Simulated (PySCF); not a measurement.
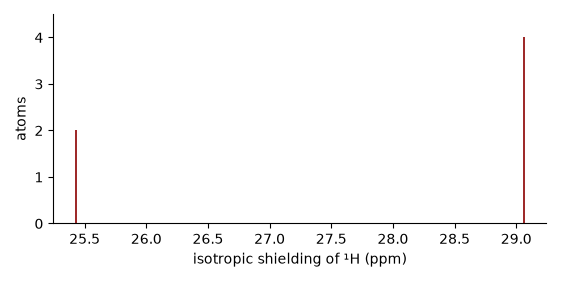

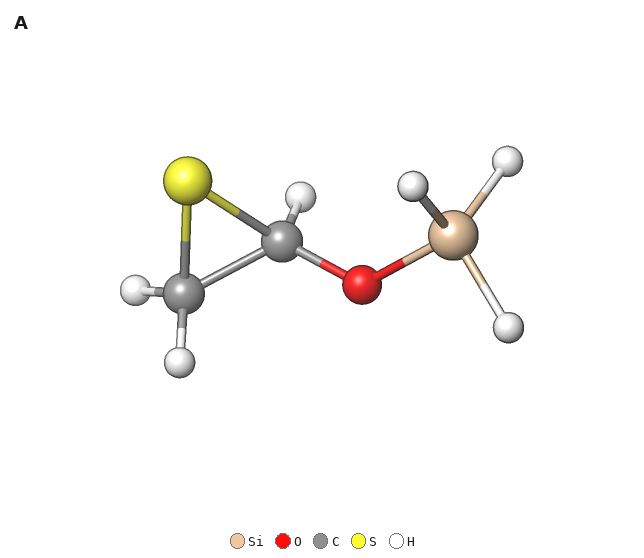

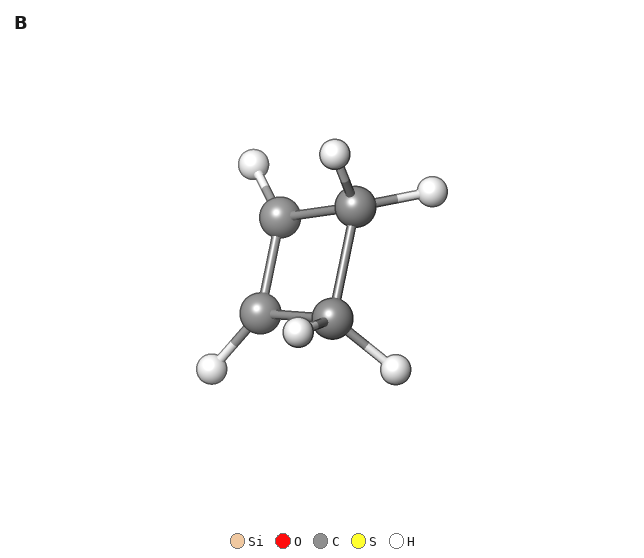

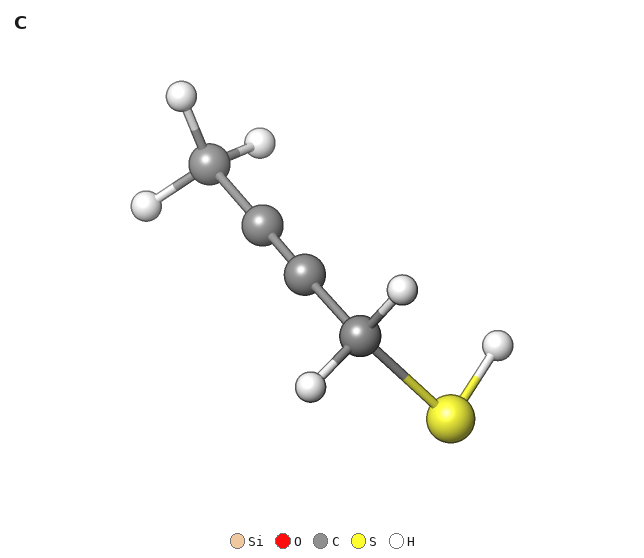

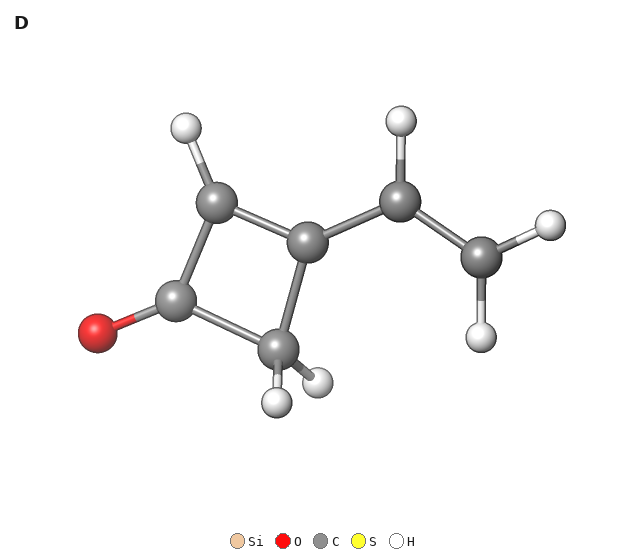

The sticks are computed shieldings of one of the molecules, for one fixed geometry (GFN2-xTB) with near-equal lines merged to their mean. Low shielding means a high chemical shift. Method: GIAO PBE0/pcSseg-1 NMR shielding, non-relativistic, gas phase (PySCF 2.14.0).

Match the spectrum to a structure.

Answer. B, `C1=CCC1`. Its 6 H atoms give lines at 25.43 (2 atoms), 29.06 (4 atoms) ppm.

The geometry is semi-empirical. Around Si such bond lengths and angles can be off by a tenth of an ångström or more and by several degrees, and values that hang on the shape move with them.

Timing: 4 timed runs behind this (PBE0/pcSseg-1 NMR shielding; inputs of 10 to 13 atoms) needed 4.7 to 15 s of wall time each, on one thread of Intel Xeon Platinum 8488C. The hosts were shared with other jobs, which can slow a run.
